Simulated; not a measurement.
**2H-WSSe monolayer in a perpendicular field**

What dipole does a perpendicular field induce in the 2H-WSSe monolayer, and does the gap follow? A positive field points along +c.

Program: an electronic-structure code. Level of theory: plane-wave DFT, PBE-D4, built-in PAW. Results are calculated unless marked as measured.

## (1) Starting point

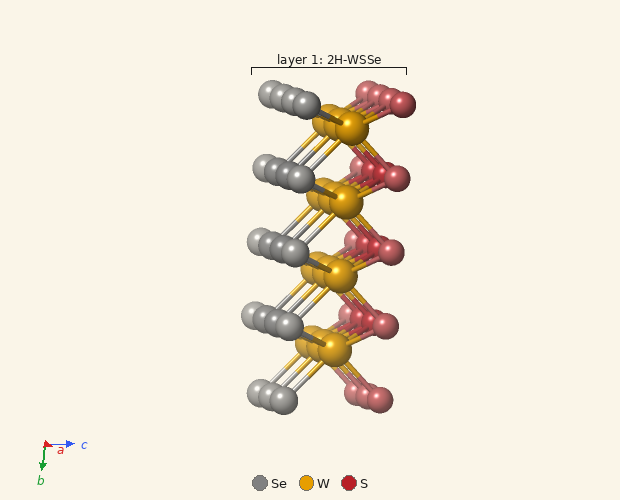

Start, viewed from the side, with the c axis across the page; selenium grey, tungsten orange, sulfur red. 2×3×1 cells are drawn. Some periodic images of atoms are drawn too.

The cell holds 3 atoms: 1 Se, 1 W and 1 S. Cell: a = 3.250 Å, b = 3.250 Å, c = 21.605 Å, α = 90.0°, β = 90.0°, γ = 120.0°. Vacuum lies along c.

Coordinates:

```cif
data_structure
_symmetry_space_group_name_H-M 'P 1'
_symmetry_Int_Tables_number 1
_cell_length_a 3.2500
_cell_length_b 3.2500
_cell_length_c 21.6048
_cell_angle_alpha 90.000
_cell_angle_beta 90.000
_cell_angle_gamma 120.000
_cell_volume 197.63
loop_
_atom_site_label
_atom_site_type_symbol
_atom_site_fract_x
_atom_site_fract_y
_atom_site_fract_z
_atom_site_occupancy
Se1 Se 0.33333 0.66667 0.41657 1
W2 W 0.00000 0.00000 0.50501 1
S3 S 0.33333 0.66667 0.58343 1
```

## (2) Relaxation

The starting cell is a guess, so the in-plane lattice and the atoms are relaxed first, with the slab cut off from its images along the normal. The program lengthens the vector along the normal by itself, so c and the volume that it reports differ from the typed ones.

The input, input.yaml:

```yaml
crystal:
  lattice:
    - [3.25, 0.0, 0.0]
    - [-1.625, 2.8145825623, 0.0]
    - [0.0, 0.0, 21.6048128084]
  atoms:
    - { symbol: Se, position: [0.3333333333, 0.6666666667, 0.4165738477] }
    - { symbol: W, position: [0.0, 0.0, 0.5050133982] }
    - { symbol: S, position: [0.3333333333, 0.6666666667, 0.5834261523] }
  periodic: [true, true, false]
kpoints:
  mp_grid: { grid: [12, 12, 1] }
hamiltonian:
  xc: pbe
  dispersion: d4
scf:
  occupations: { method: fermi_dirac, width: 0.05 }
  convergence: { dr2_threshold: 1.0e-09 }
relax:
  f_tol: 0.004
  max_steps: 90
  cell: {}
output:
  write_potential: true
  write_density: true
  volumetric_format: npy
```

Run with:

```sh
dft run input.yaml --threads 2 --pin off --max-ram 3072MiB --backend cpu --events-out ev --progress --plain --runs-dir out
```

Numbers of over 12 decimals in the logs are rounded to 6 here.

Output:

```text
Warning: crystal.periodic: the lattice vector that does not repeat stood 0.000° off the slab's normal, 21.605 Å along it as the deck builds it. The run solves the slab on a vector along the normal, 31.010 Å long, with every atom where it was (on the deck's vector they left 18.00 Å outside them, and the widest stretch free of ions among them is 1.91 Å). A fractional position that the run reports is one of the run's ce [...]
Warning: relax.cell: scf.convergence.dr2_threshold = 1e-9 eV is looser than the 1.62082495088e-10 eV advised for a relaxation that steers and ends on the stress (1e-10 eV for each atom of the cell: 3, times the square of relax.cell.stress_2d_tol = 0.05 N/m over 13.6 Å (the atoms' height at the walk's start and 5 Å past either face), 3.675e-2 GPa, over a crystal's default 0.05). What an SCF threshold leaves in a stress goes as its square root, and in the free energy as the threshold itself, and one threshold admits the most on a small cell: [figures from the program's tests cut] Set scf.convergence.dr2_threshold to 1.62082495088e-10 eV or tighter. [rest of the remark cut]
crystal.periodic: the lattice vector that does not repeat stood 0.000° off the slab's normal, 21.605 Å along it as the deck builds it. The run solves the slab on a vector along the normal, 31.010 Å long, with every atom where it was (on the deck's vector they left 18.00 Å outside them, and the widest stretch free of ions among them is 1.91 Å). A fractional position that the run reports is one of the run's cell, which [...]
Engine: dft, x86_64-unknown-linux-gnu
Pseudopotentials: kind: paw
Pseudopotential: Se, paw, valence charge 16, recommended cutoff 420 eV (normal), Se.paw
Pseudopotential: W, paw, valence charge 14, recommended cutoff 420 eV (normal), W.paw
Pseudopotential: S, paw, valence charge 6, recommended cutoff 420 eV (normal), S.paw
Functional definition: PBE
  parameter kappa = 0.804
  parameter beta = 0.066725
  exchange = pbe_x(kappa = kappa, mu = beta*pi^2/3)
  correlation = pbe_c(beta = beta)
Crystal: 3 atoms, lattice volume = 283.657 Å³
Basis set: ecut = 420 eV, 5647 PW (Γ), exchange–correlation on 48×48×432 points (8 copies of the dense FFT grid, shifted against one another)
Bands: 22, of which v1, the nominal top of the filled ones, is band 18 counted from 1 (17 counted from 0)
Symmetry: 6 space group operations
Space group: P3m1 (ITA 156), of the structure as read, at distance tolerance 6.6e-5 Å
k-points: 19 of 144 (time reversal used)
Non-local potential: Se, projectors of the file, l = 0: 2, l = 1: 2, l = 2: 3, l = 3: 1
Non-local potential: W, projectors of the file, l = 0: 3, l = 1: 2, l = 2: 2, l = 3: 1
Non-local potential: S, projectors of the file, l = 0: 2, l = 1: 2, l = 2: 2
PAW form: soft (Blöchl's): semilocal exchange-correlation on the pseudo side does not see the compensation charge
PAW one-centre angular grid: Se, 590 points (default); XC on 64 Gauss nodes
PAW one-centre angular grid: W, 590 points (default); XC on 64 Gauss nodes
PAW one-centre angular grid: S, 110 points (default); XC on 64 Gauss nodes
Initial density: superposition of atomic densities (neutral atoms: chi_scale 0, normalization atom), corrected by the library's trained network
Initial wavefunctions: pseudopotential atomic-orbital guess
Functional: x = pbe(κ = 0.804, μ = 0.219515), c = pbe(β = 0.066725)
SCF iter   1: F=—  HF=-16758.565047 eV  |F-HF|=—  |Δ(HF+E_count)|=         —  Δρ=3.14e-3  dr2=2.22e-1  ethr=1.77e-3  ⟨swp⟩=12.5  Hψ=3087  notcnv=0
preconditioner: auto → Resta (q_TF=auto, 1.934 Å⁻¹)  ε∞=2.5  [insulator: Δε(μ)=1.224 eV  Ē_g=7.748 eV  σ=0.050 eV  W_gap=1.00  n_scr=18 (ndim 8)  ℏωp=9.4 eV  f_vac=0.761  D(μ)=0.00/eV (n_scr^D=0)  ε∞_Penn≈2.5  vacuum switching on, ρ_ref=4.4e-3 e/Å³]
SCF iter   2: F=—  HF=-16758.623259 eV  |F-HF|=—  |Δ(HF+E_count)|=   5.82e-2  Δρ=5.31e-3  dr2=9.57e-1  ethr=6.17e-4  ⟨swp⟩=4.3  Hψ=916  notcnv=0  recentre
SCF iter   3: F=—  HF=-16758.554515 eV  |F-HF|=—  |Δ(HF+E_count)|=   6.87e-2  Δρ=1.55e-3  dr2=8.63e-3  ethr=6.17e-4  ⟨swp⟩=3.2  Hψ=691  notcnv=0
SCF iter   4: F=—  HF=-16758.559018 eV  |F-HF|=—  |Δ(HF+E_count)|=   4.50e-3  Δρ=8.27e-4  dr2=4.96e-3  ethr=2.40e-5  ⟨swp⟩=3.6  Hψ=1078  notcnv=0
SCF iter   5: F=—  HF=-16758.558341 eV  |F-HF|=—  |Δ(HF+E_count)|=   6.78e-4  Δρ=2.49e-4  dr2=3.74e-4  ethr=1.38e-5  ⟨swp⟩=2.5  Hψ=503  notcnv=0
SCF iter   6: F=—  HF=-16758.558266 eV  |F-HF|=—  |Δ(HF+E_count)|=   7.51e-5  Δρ=1.62e-4  dr2=8.66e-5  ethr=1.04e-6  ⟨swp⟩=3.6  Hψ=924  notcnv=0
SCF iter   7: F=—  HF=-16758.558247 eV  |F-HF|=—  |Δ(HF+E_count)|=   1.88e-5  Δρ=2.13e-5  dr2=2.30e-6  ethr=2.41e-7  ⟨swp⟩=3.0  Hψ=874  notcnv=0
SCF iter   8: F=—  HF=-16758.558240 eV  |F-HF|=—  |Δ(HF+E_count)|=   6.86e-6  Δρ=7.86e-6  dr2=2.87e-7  ethr=6.38e-9  ⟨swp⟩=3.5  Hψ=964  notcnv=0
SCF iter   9: F=—  HF=-16758.558240 eV  |F-HF|=—  |Δ(HF+E_count)|=   3.93e-8  Δρ=2.88e-6  dr2=3.70e-8  ethr=7.97e-10  ⟨swp⟩=2.9  Hψ=915  notcnv=0
SCF iter  10: F=—  HF=-16758.558240 eV  |F-HF|=—  |Δ(HF+E_count)|=   4.44e-8  Δρ=5.99e-7  dr2=2.10e-9  ethr=1.03e-10  ⟨swp⟩=3.7  Hψ=1030  notcnv=0
SCF iter  11: F=-16758.558240 eV  HF=-16758.558240 eV  |F-HF|=8.19e-10  |Δ(HF+E_count)|=   5.14e-9  Δρ=1.17e-7  dr2=7.70e-11  ethr=2.78e-12  ⟨swp⟩=12.8  Hψ=3250  notcnv=0
SCF 1 converged in 11 iterations: F = -16758.558240 eV  dr2 = 7.70e-11
  greatest PAW one-centre occupation: 1.000 electrons in one spin orbital (limit 2), on the Se atom at site 0 (counted from 0), in its partial waves of l = 2
relax step   1: F+E_penalty+E_count = -16758.55824021 eV  Δ(F+E_penalty+E_count) = +0.000e0 eV  max|allowed force component| = 2.714e0 eV/Å  Δτ_max = 0.0000 Å  P = -6.679 N/m  Ω = 283.657 Å³  fix = [c, alpha, beta]  reactions: c +0.000 N/m  (11 SCF iters, accepted)
Crystal: 3 atoms, lattice volume = 280.816 Å³
Basis set: ecut = 420 eV, 5575 PW (Γ), exchange–correlation on 48×48×432 points (8 copies of the dense FFT grid, shifted against one another)
Initial density: handed on by an earlier stage of this run
Initial wavefunctions: those handed on with the density
iter 1 solved again at ethr=6.84e-4 eV; its pass at ethr=3.10e-3 eV (dr2=2.46e-1 eV) is discarded
SCF iter   1: F=—  HF=-16759.123492 eV  |F-HF|=—  |Δ(HF+E_count)|=         —  Δρ=6.97e-3  dr2=2.51e-1  ethr=6.84e-4  ⟨swp⟩=2.1  Hψ=3381  notcnv=0
preconditioner: auto → Resta (q_TF=auto, 1.937 Å⁻¹)  ε∞=2.2  [insulator: Δε(μ)=1.645 eV  Ē_g=8.431 eV  σ=0.050 eV  W_gap=1.00  n_scr=18 (ndim 8)  ℏωp=9.4 eV  f_vac=0.775  D(μ)=0.00/eV (n_scr^D=0)  ε∞_Penn≈2.2  vacuum switching on, ρ_ref=5.2e-3 e/Å³]
[...]
SCF 2 converged in 11 iterations: F = -16759.079429 eV  dr2 = 5.91e-11
relax step   2: F+E_penalty+E_count = -16759.07942899 eV  Δ(F+E_penalty+E_count) = -5.212e-1 eV  max|allowed force component| = 8.868e-1 eV/Å  Δτ_max = 0.1969 Å  P = -0.628 N/m  Ω = 280.816 Å³  energy of the carried Pulay correction = +8.606e-5 eV  fix = [c, alpha, beta]  reactions: c -0.000 N/m  (11 SCF iters, accepted)
Crystal: 3 atoms, lattice volume = 278.117 Å³
Basis set: ecut = 420 eV, 5527 PW (Γ), exchange–correlation on 48×48×432 points (8 copies of the dense FFT grid, shifted against one another)
iter 1 solved again at ethr=1.01e-5 eV; its pass at ethr=3.10e-3 eV (dr2=3.62e-3 eV) is discarded
SCF iter   1: F=—  HF=-16759.094925 eV  |F-HF|=—  |Δ(HF+E_count)|=         —  Δρ=7.99e-4  dr2=3.57e-3  ethr=1.01e-5  ⟨swp⟩=3.3  Hψ=3589  notcnv=0
preconditioner: auto → Resta (q_TF=auto, 1.940 Å⁻¹)  ε∞=2.2  [insulator: Δε(μ)=1.793 eV  Ē_g=8.534 eV  σ=0.050 eV  W_gap=1.00  n_scr=18 (ndim 8)  ℏωp=9.4 eV  f_vac=0.772  D(μ)=0.00/eV (n_scr^D=0)  ε∞_Penn≈2.2  vacuum switching on, ρ_ref=5.3e-3 e/Å³]
SCF iter   2: F=—  HF=-16759.095060 eV  |F-HF|=—  |Δ(HF+E_count)|=   1.35e-4  Δρ=5.71e-4  dr2=7.29e-3  ethr=9.91e-6  ⟨swp⟩=2.2  Hψ=633  notcnv=0
SCF iter   3: F=—  HF=-16759.094463 eV  |F-HF|=—  |Δ(HF+E_count)|=   5.97e-4  Δρ=3.35e-4  dr2=4.75e-4  ethr=9.91e-6  ⟨swp⟩=2.8  Hψ=564  notcnv=0
SCF iter   4: F=—  HF=-16759.094433 eV  |F-HF|=—  |Δ(HF+E_count)|=   2.96e-5  Δρ=1.09e-4  dr2=4.17e-5  ethr=1.32e-6  ⟨swp⟩=3.3  Hψ=695  notcnv=0
SCF iter   5: F=—  HF=-16759.094398 eV  |F-HF|=—  |Δ(HF+E_count)|=   3.58e-5  Δρ=5.24e-5  dr2=1.63e-5  ethr=1.16e-7  ⟨swp⟩=3.4  Hψ=805  notcnv=0
SCF iter   6: F=—  HF=-16759.094400 eV  |F-HF|=—  |Δ(HF+E_count)|=   2.11e-6  Δρ=1.35e-5  dr2=7.72e-7  ethr=4.52e-8  ⟨swp⟩=2.8  Hψ=651  notcnv=0
SCF iter   7: F=—  HF=-16759.094395 eV  |F-HF|=—  |Δ(HF+E_count)|=   4.61e-6  Δρ=5.24e-6  dr2=1.17e-7  ethr=2.15e-9  ⟨swp⟩=3.6  Hψ=849  notcnv=0
SCF iter   8: F=—  HF=-16759.094395 eV  |F-HF|=—  |Δ(HF+E_count)|=   4.85e-8  Δρ=1.12e-6  dr2=3.79e-9  ethr=3.25e-10  ⟨swp⟩=3.6  Hψ=886  notcnv=0
SCF iter   9: F=-16759.094395 eV  HF=-16759.094395 eV  |F-HF|=2.59e-9  |Δ(HF+E_count)|=   9.42e-9  Δρ=3.48e-7  dr2=2.93e-10  ethr=2.78e-12  ⟨swp⟩=13.8  Hψ=3601  notcnv=0
SCF 3 converged in 9 iterations: F = -16759.094395 eV  dr2 = 2.93e-10
relax step   3: F+E_penalty+E_count = -16759.09439508 eV  Δ(F+E_penalty+E_count) = -1.497e-2 eV  max|allowed force component| = 6.606e-2 eV/Å  Δτ_max = 0.0212 Å  P = -0.093 N/m  Ω = 278.117 Å³  energy of the carried Pulay correction = +1.686e-4 eV  fix = [c, alpha, beta]  reactions: c -0.000 N/m  (9 SCF iters, accepted)
[...]
relax step   4: F+E_penalty+E_count = -16759.09454648 eV  Δ(F+E_penalty+E_count) = -1.514e-4 eV  max|allowed force component| = 1.312e-2 eV/Å  Δτ_max = 0.0037 Å  P = +0.032 N/m  Ω = 278.131 Å³  energy of the carried Pulay correction = +1.682e-4 eV  fix = [c, alpha, beta]  reactions: c +0.000 N/m  (8 SCF iters, accepted)
[...]
relax step   5: F+E_penalty+E_count = -16759.09455176 eV  Δ(F+E_penalty+E_count) = -5.281e-6 eV  max|allowed force component| = 4.077e-4 eV/Å  Δτ_max = 0.0005 Å  P = -0.002 N/m  Ω = 278.173 Å³  energy of the carried Pulay correction = +1.669e-4 eV  fix = [c, alpha, beta]  reactions: c -0.000 N/m  (6 SCF iters, accepted)
Initial wavefunctions: pseudopotential atomic-orbital guess (no wavefunctions were taken with the density)
iter 1 solved again at ethr=7.96e-8 eV; its pass at ethr=3.10e-3 eV (dr2=2.86e-5 eV) is discarded
SCF iter   1: F=—  HF=-16759.094403 eV  |F-HF|=—  |Δ(HF+E_count)|=         —  Δρ=1.47e-5  dr2=8.69e-8  ethr=7.96e-8  ⟨swp⟩=7.2  Hψ=5645  notcnv=0
SCF iter   2: F=—  HF=-16759.094354 eV  |F-HF|=—  |Δ(HF+E_count)|=   4.91e-5  Δρ=7.43e-6  dr2=2.21e-8  ethr=2.41e-10  ⟨swp⟩=3.9  Hψ=1017  notcnv=0
SCF iter   3: F=—  HF=-16759.094354 eV  |F-HF|=—  |Δ(HF+E_count)|=   1.51e-8  Δρ=1.36e-6  dr2=1.71e-8  ethr=6.14e-11  ⟨swp⟩=2.9  Hψ=799  notcnv=0
SCF iter   4: F=—  HF=-16759.094354 eV  |F-HF|=—  |Δ(HF+E_count)|=  5.71e-10  Δρ=8.05e-7  dr2=8.60e-9  ethr=4.74e-11  ⟨swp⟩=3.1  Hψ=629  notcnv=0
SCF iter   5: F=—  HF=-16759.094354 eV  |F-HF|=—  |Δ(HF+E_count)|=  4.66e-10  Δρ=3.41e-7  dr2=1.35e-9  ethr=2.39e-11  ⟨swp⟩=1.8  Hψ=525  notcnv=0
SCF iter   6: F=-16759.094354 eV  HF=-16759.094354 eV  |F-HF|=8.00e-11  |Δ(HF+E_count)|=  5.09e-11  Δρ=9.57e-8  dr2=3.70e-11  ethr=2.78e-12  ⟨swp⟩=15.6  Hψ=3467  notcnv=0
SCF 6 converged in 6 iterations: F = -16759.094354 eV  dr2 = 3.70e-11
relax step   6: F+E_penalty+E_count = -16759.09435351 eV  Δ(F+E_penalty+E_count) = +1.982e-4 eV  max|allowed force component| = 3.915e-4 eV/Å  Δτ_max = 0.0000 Å  P = +0.001 N/m  Ω = 278.173 Å³  fix = [c, alpha, beta]  reactions: c +0.000 N/m  stress off target by 7.21e-4 N/m on what of the cell is left free  SCF on the basis re-selected at this cell (its energy is not comparable with the rows above)  (6 SCF iters)
basis re-selected at this cell: Δ(F+E_penalty+E_count) = +1.982e-4 eV, ΔP = +0.003 N/m vs the last step (what re-selecting the basis moved, of the pressure what is left beyond the Pulay correction that the steps carried, after the strain that the cell walked since its last selection, with what the two solves' SCF thresholds leave and, on support functions, any second-order correction that the steps lacked; it is no m [...]
SCF converged after 6 iterations
Free energy (F): -16759.094354 eV
Harris-Foulkes:  -16759.094354 eV  (|F-HF|=8.00e-11)
Internal energy: -16759.094354 eV  (E = F + TS)
E sigma→0 (E₀):  -16759.094354 eV
Fermi energy:    -4.525854 eV
--- Per-component energies (eV) ---
  E_band       = -1141.769391
  E_kinetic    = 677.821924
  E_local      = -84999.994323  (includes V_loc(G=0)·N_el)
  E_nonlocal   = -566.421130
  E_hartree    = 42041.977083
  E_xc         = -469.244962
  E_vxc        = -425.743729  (∫ρ·V_xc dr)
  E_paw        = -11074.261009  (= ΣΔE_a)
  E_vpaw       = 88.613618  (= ΣTr[D̂ρ^β])
  E_aug_tail   = -0.000666  (compensation charges beyond the density's cutoff)
  E_ewald      = 37632.115900
  E_disp       = -1.087170  (pairwise vdW)
  E_smearing   = -0.000000  (= −TS)
  E_closure    = 0.000000  (closes the sum)
  Σ components = -16759.094354   (vs F -16759.094354, Δ=0.00e0)
--- Forces (eV/Å), atoms counted from 1 ---
  atom   1  Se     0.00000000    -0.00000000    -0.00017032
  atom   2  W      0.00000000     0.00000000     0.00039209
  atom   3  S      0.00000000     0.00000000    -0.00021992
  max |Σ_I F_I| component: 1.84e-6 eV/Å
--- 2D stress c σ (N/m, compression-positive) ---
        0.000721       0.000000      -0.000000
        0.000000       0.000721      -0.000000
       -0.000000      -0.000000       0.000000
  P = ½ c Tr σ = 0.0007 N/m
--- Band table (eV; the first three rows and the last of 19) ---
  k-point 0: bands = [... 14 lower, -7.7072, -6.6006, -6.6006, -5.5492, -2.4077, -2.4077, -2.1640, -2.1640]
  k-point 1: bands = [... 14 lower, -7.8412, -6.7550, -6.6388, -5.5827, -2.6149, -2.5230, -2.3611, -2.1390]
  k-point 2: bands = [... 14 lower, -7.8140, -7.0214, -6.8228, -5.7952, -3.1986, -2.6089, -2.5730, -1.7236]
  k-point 18: bands = [... 14 lower, -9.1926, -8.6966, -7.7718, -5.3917, -3.5691, -2.3274, -1.5668, -0.0404]
  the weakly bound empty levels are not read free of the cell's end (no_gap_told)
--- Relaxed structure (5 steps of the walk, 5 accepted, 1 SCFs on fresh bases) ---
  F+E_penalty+E_count = -16759.09435351 eV   max|allowed force component| = 3.915e-4 eV/Å   (the final SCF, on the basis selected at the relaxed cell)
  cell:  # Å, volume = 278.1726 Å³
    - [3.218426, 0, 0]
    - [-1.609213, 2.787239, 0]
    - [0, 0, 31.009626]
  atoms:
    - { symbol: Se, position: [0.333333, 0.666667, 0.296002] }
    - { symbol: W, position: [0, -3.700743415524895e-17, 0.351409] }
    - { symbol: S, position: [0.333333, 0.666667, 0.401151] }
```

Run time: 30 s. Hardware: 2 threads of Intel Xeon 6975P-C (Granite Rapids), shared host; peak memory 0.59 GiB.

Relaxation path:

| step | energy less that of the first step (eV) | largest force component (eV/Å) | volume (Å³) |
| --- | --- | --- | --- |
| 1 | 0.0000 | 2.7139 | 283.66 |
| 2 | -0.5212 | 0.8868 | 280.82 |
| 3 | -0.5362 | 0.0661 | 278.12 |
| 4 | -0.5363 | 0.0131 | 278.13 |
| 5 | -0.5363 | 0.0004 | 278.17 |
| 6* | -0.5361 | 0.0004 | 278.17 |

Relaxation steps marked * repeat the geometry before them on a plane-wave basis chosen anew for their cell, so energy and pressure can jump there.

The run keeps the 6 symmetry operations that it works with, so distortions that break them were not tested.

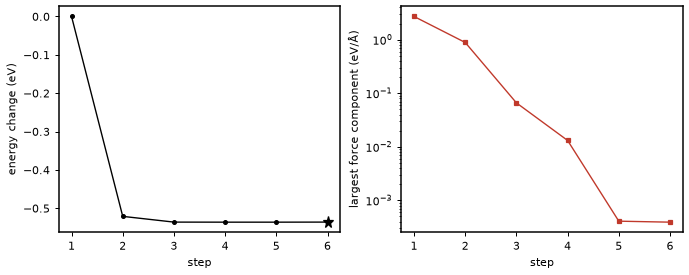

Energy and largest force along the relaxation. Stars mark steps on a basis chosen anew.

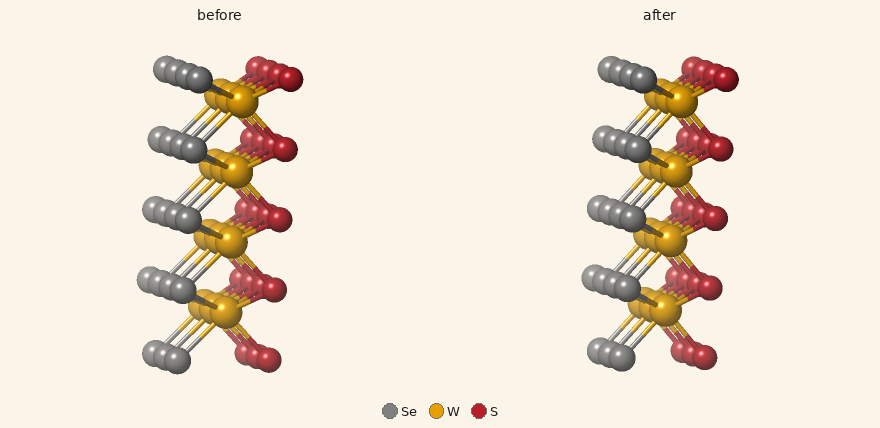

The structure before and after the relaxation, drawn at the same scale.

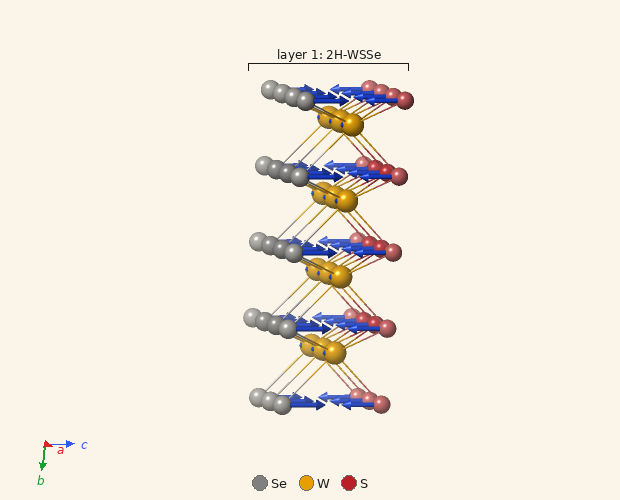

Displacements in the relaxation, exaggerated, measured against the changing cell; the longest in the cell stands for 0.18 Å. 2×3×1 cells are drawn. Some periodic images of atoms are drawn too.

| cell as run | before | after | change |
| --- | --- | --- | --- |
| a (Å) | 3.250 | 3.218 | -1.0 % |
| b (Å) | 3.250 | 3.218 | -1.0 % |

The atoms that moved most (Å, along periodic axes as changes of fractional coordinates times the final cell, across vacuum about the mean position):

| atom | dx | dy | dz | length |
| --- | --- | --- | --- | --- |
| Se1 | 0.000 | 0.000 | 0.179 | 0.179 |
| S3 | 0.000 | 0.000 | -0.165 | 0.165 |
| W2 | 0.000 | 0.000 | -0.014 | 0.014 |

The relaxed structure:

```
Se W S
1.0
     3.21843    0.00000    0.00000
    -1.60921    2.78724    0.00000
     0.00000    0.00000   31.00963
Se W S
1 1 1
Direct
  0.33333 0.66667 0.29600
  0.00000 0.00000 0.35141
  0.33333 0.66667 0.40115
```

The lattice constant a goes from 3.250 to 3.218 Å.

[end of part 1 of 3]

[Logs are printed without paths, hosts, clocks, repeated set-up lines and the standing remarks that a program may print on its own settings, such as how far it seeks lower states.]

[Hosts, paths, dates, database ids (printed as entryN), source tags and the programs' standing remarks are cut or masked in the printed files.]

[Maps of the electrostatic potential energy from the program leave out the sawtooth potential of an applied field or a dipole correction, so their vacuum need not be flat; planar profiles and work functions include it.]
